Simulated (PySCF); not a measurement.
TlN (triplet)

| atom | x (Å) | y (Å) | z (Å) |
| --- | --- | --- | --- |
| Tl | 0.0000 | 0.0000 | -0.1476 |
| N | 0.0000 | 0.0000 | 2.1604 |

Core potentials replace the inner electrons of Tl.

Method: PySCF 2.14.0, PBE0/cc-pVTZ(-PP), non-relativistic Hamiltonian with scalar-relativistic core potentials where named, at a bond length of 2.308 Å.

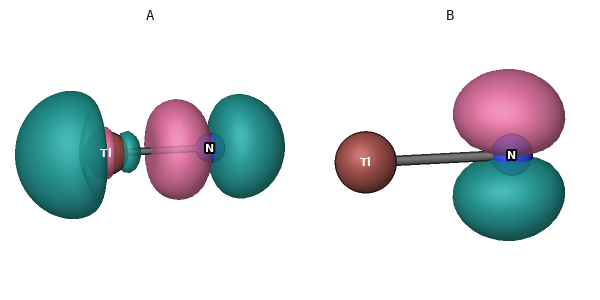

Figure 1. Two frontier α-spin orbitals, each drawn at the value that holds 80 % of its norm (teal and pink are the two phases), in no order; of a degenerate pair one member is drawn.

> Label each orbital by symmetry, say whether it is occupied, and order them by energy.

Orbital B: π, occupied in this spin, −7.82 eV; mainly on N (95 %).
Orbital A: σ, occupied in this spin, −6.07 eV; shared between the atoms (Tl 35 %, N 65 %).

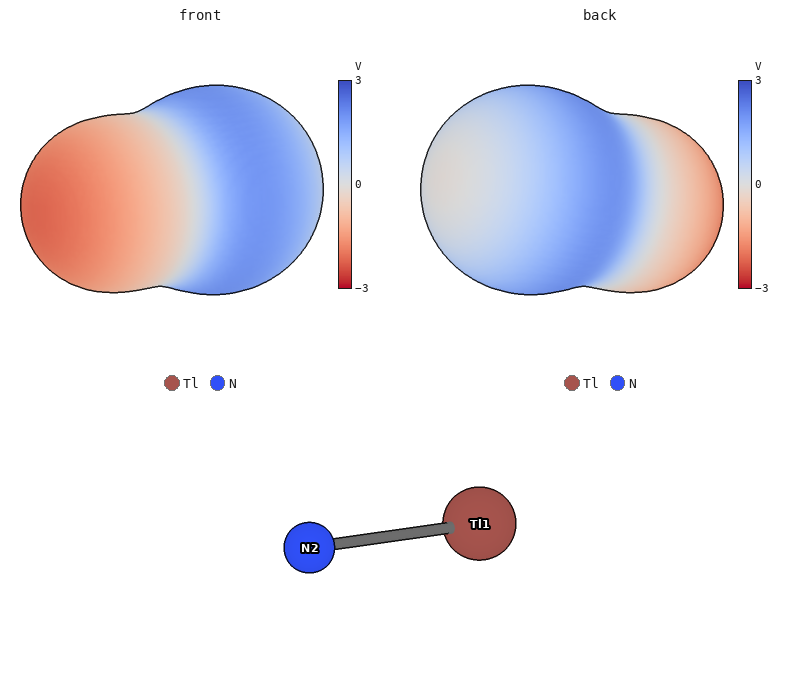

Figure 2. The molecular electrostatic potential painted on the density surface at 0.002 e/bohr³, seen from the front and from behind; red is negative and blue positive. The bare structure is drawn below in the same view.

> Describe the electrostatic potential map.

The most negative region (about −2.1 V) lies over N2, the most positive (about +1.9 V) over Tl1. N2 is a likely acceptor of a hydrogen bond.

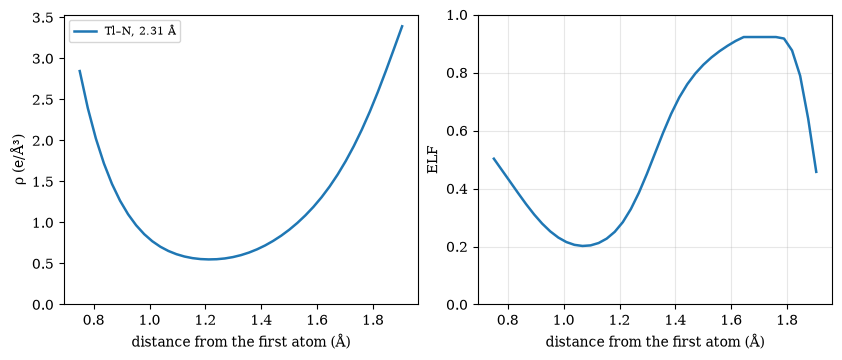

Figure 3. Electron density and electron localisation function along straight lines between neighbouring atoms. The curves leave out the atomic cores.

> What can be read from the curves?

Tl–N (2.31 Å): ρ is about 0.57 e/Å³ halfway; the ELF peaks at about 0.90 in the valence shell of N, 0.7 Å from its nucleus, and drops to about 0.20 between the two atoms.
